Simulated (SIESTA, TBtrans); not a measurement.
# Green-function transport: 7 layers of LiF(001) between Fe(100) leads (relaxed at zero bias, lead layers held), part 2 of 5

A study of how the conductance of 7 layers of LiF(001) between Fe(100) leads (relaxed at zero bias, lead layers held) changes with the level of theory. The current runs along the third cell vector; the first and last atoms are layers of the leads.

SIESTA 5.4.2 and TBtrans 5.4.2; PBE, numerical atomic orbitals (DZP), PseudoDojo norm-conserving files converted to PSML; other levels are named step by step (the session's first sound run).

So far. Step 2 (Relaxing the channel): The path lists 3 of the run's 4 geometries; the energy of the last one is missing from the table. From the first geometry to the last the energy changes by -0.0702 eV.

## Step 3: One principal layer of the lead

This step: PBE, numerical atomic orbitals (DZP), PseudoDojo norm-conserving files converted to PSML; periodic bulk run (SIESTA 5.4.2).

System of this step: principal layer of the lead. The cell holds 6 atoms: 6 Fe. Cell: a = 2.830 Å, b = 2.830 Å, c = 8.490 Å, α = 90.0°, β = 90.0°, γ = 90.0°. The structure's axis is c.

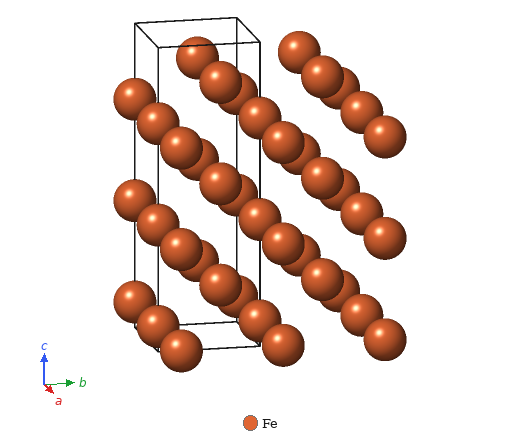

The cell of this step (iron orange). 2×2×1 cells are drawn. Some periodic images of atoms are drawn too.

The half-infinite leads enter through self-energies, which come from the Hamiltonian of one bulk principal layer. This run also gives the lead's Fermi level, to which the junction is matched.

The input, ELEC.fdf:

```
SystemLabel ELEC
NumberOfAtoms 6
NumberOfSpecies 3
%block ChemicalSpeciesLabel
  1 26 Fe
  2 9 F
  3 3 Li
%endblock ChemicalSpeciesLabel
LatticeConstant 1.0 Ang
%block LatticeVectors
  2.830000 0.000000 0.000000
  0.000000 2.830000 0.000000
  0.000000 0.000000 8.490000
%endblock LatticeVectors
AtomicCoordinatesFormat Ang
%block AtomicCoordinatesAndAtomicSpecies
  0.000000 0.000000 0.707500 1
  1.415000 1.415000 2.122500 1
  0.000000 0.000000 3.537500 1
  1.415000 1.415000 4.952500 1
  0.000000 0.000000 6.367500 1
  1.415000 1.415000 7.782500 1
%endblock AtomicCoordinatesAndAtomicSpecies
%block DM.InitSpin
  1 2.50
  2 2.50
  3 2.50
  4 2.50
  5 2.50
  6 2.50
%endblock DM.InitSpin
XC.Functional GGA
XC.Authors PBE
PAO.BasisSize DZP
PAO.EnergyShift 0.01 Ry
PAO.SplitNorm 0.15
Mesh.Cutoff 300 Ry
ElectronicTemperature 300 K
Spin polarized
MaxSCFIterations 200
SCF.MustConverge true
SCF.DM.Tolerance 0.0001
SCF.H.Tolerance 0.001 eV
SCF.Mixer.Method Pulay
SCF.Mixer.Weight 0.05
SCF.Mixer.History 10
WriteMullikenPop 1
PAO.Polarization.NonPerturbative true
%block kgrid.MonkhorstPack
  10 0 0 0.0
  0 10 0 0.0
  0 0 12 0.0
%endblock kgrid.MonkhorstPack
Diag.ParallelOverK true
TS.HS.Save true
TS.DE.Save true
```

Command:

```console
$ OMP_NUM_THREADS=1 mpirun -n 4 siesta ELEC.fdf > periodic.lead.out
```

The log of the run:

```text
[set-up: chosen lines alone; mixer, timer, moment and ruler lines and repeats of a warning are left out throughout]
                           *  WELCOME TO SIESTA  *
reinit: Reading from file ELEC.fdf
reinit: System Label: ELEC
Semicore shell(s) with  8 electrons included in the valence for Fe
Semicore shell(s) with  2 electrons included in the valence for Li
%block PAO.Basis                 # Define Basis set
# WARNING: This information might be incomplete!
Fe                    5                    # Species label, number of l-shells
 n=3   0   1                         # n, l, Nzeta
   2.379
   1.000
 n=4   0   2                         # n, l, Nzeta
   6.575      4.796
   1.000      1.000
 n=3   1   1                         # n, l, Nzeta
   2.635
   1.000
 n=4   1   1                         # n, l, Nzeta
   6.575
   1.000
 n=3   2   2                         # n, l, Nzeta
   4.098      2.575
   1.000      1.000
F                     3                    # Species label, number of l-shells
 n=2   0   2                         # n, l, Nzeta
   3.215      2.050
   1.000      1.000
 n=2   1   2                         # n, l, Nzeta
   3.929      2.489
   1.000      1.000
 n=3   2   1                         # n, l, Nzeta
   3.929
   1.000
Li                    3                    # Species label, number of l-shells
 n=1   0   1                         # n, l, Nzeta
   2.447
   1.000
 n=2   0   2                         # n, l, Nzeta
   8.986      6.783
   1.000      1.000
 n=2   1   1                         # n, l, Nzeta
   8.986
   1.000
%endblock PAO.Basis
siesta: System type = bulk
initatomlists: Number of atoms, orbitals, and projectors:      6   114   108
redata: Spin configuration                          = collinear
redata: Mesh Cutoff                                 =   300.0000 Ry
redata: Max. number of SCF Iter                     =      200
Total number of electrons:    96.000000
siesta: k-grid: Number of k-points = 660
Attempting to read DM from file... Failed...
InitMesh: MESH = 30 x 30 x 90 = 81000
InitMesh: Mesh cutoff (required, used) =   300.000   310.579 Ry
[...]
iscf     Eharris(eV)        E_KS(eV)     FreeEng(eV)     dDmax    Ef(eV) dHmax(eV)
   scf:    1   -20381.368298   -20440.048893   -20440.059982  0.475369 -2.209516 11.373366
   scf:    2   -20449.030951   -20444.652220   -20444.663832  0.043651 -2.574338  9.788418
   scf:    3   -20460.742463   -20457.815958   -20457.829180  0.236741 -4.831752  0.725207
   scf:    4   -20457.658562   -20457.832666   -20457.846517  0.024425 -4.557237  0.845384
   scf:    5   -20458.079377   -20457.949096   -20457.963092  0.040020 -4.646375  0.310153
   scf:    6   -20457.978146   -20457.968395   -20457.982692  0.007377 -4.706254  0.057477
   scf:    7   -20457.971244   -20457.969821   -20457.984120  0.006964 -4.715805  0.030368
   scf:    8   -20457.968798   -20457.969661   -20457.984009  0.001794 -4.732223  0.047892
   scf:    9   -20457.970149   -20457.970004   -20457.984333  0.000801 -4.723089  0.004261
   scf:   10   -20457.970005   -20457.970004   -20457.984333  0.000055 -4.722985  0.003938
   scf:   11   -20457.969986   -20457.969996   -20457.984327  0.000164 -4.723678  0.007898
   scf:   12   -20457.970039   -20457.970021   -20457.984336  0.000212 -4.721644  0.001586
   scf:   13   -20457.970009   -20457.970016   -20457.984332  0.000209 -4.723428  0.004459
   scf:   14   -20457.970027   -20457.970022   -20457.984336  0.000182 -4.722310  0.000345
   scf:   15   -20457.970022   -20457.970022   -20457.984336  0.000004 -4.722329  0.000366
SCF Convergence by DM+H criterion
max |DM_out - DM_in|         :     0.0000037470
max |H_out - H_in|      (eV) :     0.0003657904
SCF cycle converged after 15 iterations
[...]
siesta: E_KS(eV) =           -20457.9700
[...]
Max    0.000000    constrained
[...]
siesta: Final energy (eV):
siesta:  Band Struct. =   -3498.850355
siesta:       Kinetic =    9405.909845
siesta:       Hartree =    4999.232672
siesta:         Edftu =       0.000000
siesta:       Eso     =       0.000000
siesta:    Ext. field =       0.000000
siesta:         Exch. =   -2746.903527
siesta:         Corr. =    -157.600973
siesta:     Bulk bias =       0.000000
siesta:   Exch.-corr. =   -2904.504501
siesta:  Ion-electron =  -19987.066088
siesta:       Ion-ion =  -11971.541950
siesta:       Ekinion =       0.000000
siesta: D3 dispersion =       0.000000
siesta:         Total =  -20457.970022
siesta:         Fermi =      -4.722329
[...]
WARNING: BASIS_ENTHALPY and BASIS_HARRIS_ENTHALPY files are deprecated. They will be removed in future releases.
[...]
Mulliken Atomic Populations:
Atom #   charge [q] valence [e]      Sz [e]  Species
     1     0.000000   16.000000    2.231032  Fe
     2    -0.000000   16.000000    2.231032  Fe
     3     0.000000   16.000000    2.231032  Fe
     4    -0.000000   16.000000    2.231032  Fe
     5     0.000000   16.000000    2.231032  Fe
     6    -0.000000   16.000000    2.231032  Fe
-------------------------------------------
 Total     0.000000               13.386195
[...]
Job completed
Job completed
```

The job ended after 56 s (4 MPI ranks of Arm Neoverse V2, shared host; peak memory 0.77 GiB).

This step gave:

| Item | Value |
| --- | --- |
| free energy | -20457.9843 eV |
| Fermi energy | -4.722 eV |
| orbitals | 114 |
| largest coupling past the next principal layer | 0 eV |

Mulliken moment by atom:

```tsv
atom	Mulliken moment (μB)
Fe1	2.23
Fe2	2.23
Fe3	2.23
Fe4	2.23
Fe5	2.23
Fe6	2.23
```

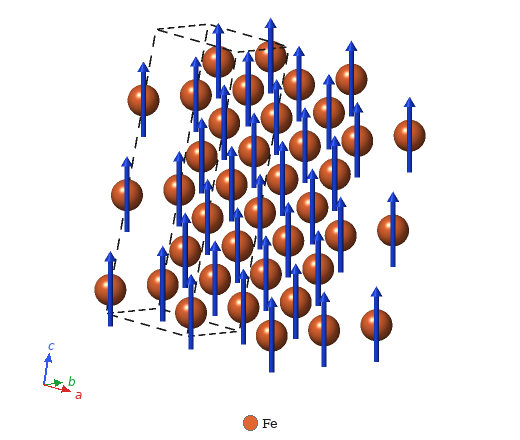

Mulliken moment as arrows, the longest 2.23 μB. Up and down stand for the sign. Arrows give size and sign along the axis of quantisation, drawn up and down the page. 2×2×1 cells are drawn. Some periodic images of atoms are drawn too.

SIESTA lists orbital radii in bohr. The longest on the lead's atoms, 6.58 bohr, is 3.48 Å, so two such orbitals overlap up to 6.96 Å; the nearest atoms of layers two apart are 10.11 Å apart. The projectors of the pseudopotentials let the Hamiltonian reach a little farther than the overlap.

The open system couples each principal layer to its neighbours alone. The stored Hamiltonian has no element past the next layer.

(Continued in part 3 of 5.)

[Logs are printed without paths, hosts, clocks, repeated set-up lines and the standing remarks that a program may print on its own settings, such as how far it seeks lower states.]

[Hosts, paths, dates, database ids (printed as entryN), source tags and the programs' standing remarks are cut or masked in the printed files.]

[The hand estimate by Mott's formula is printed only where it lies within 25 % of the full integral.]
